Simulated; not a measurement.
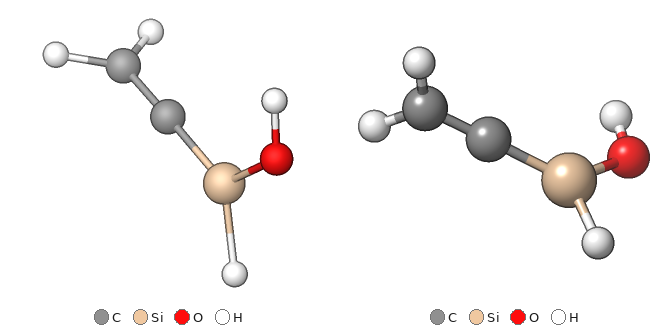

Simulated data, not a measurement (program: the program).

Both panels show the same species.

Describe the molecule.

Formula C₂H₄OSi. The point group is Cs. Coordination: 1 C trigonal planar; 1 C linear; 1 Si trigonal planar; 1 O bent.

Timing: the PBE0-D4/def2-TZVP run behind this (8 atoms in its input) took 34 s on 2 threads of Arm Neoverse V2. The host was shared with other jobs. The program was a development build.
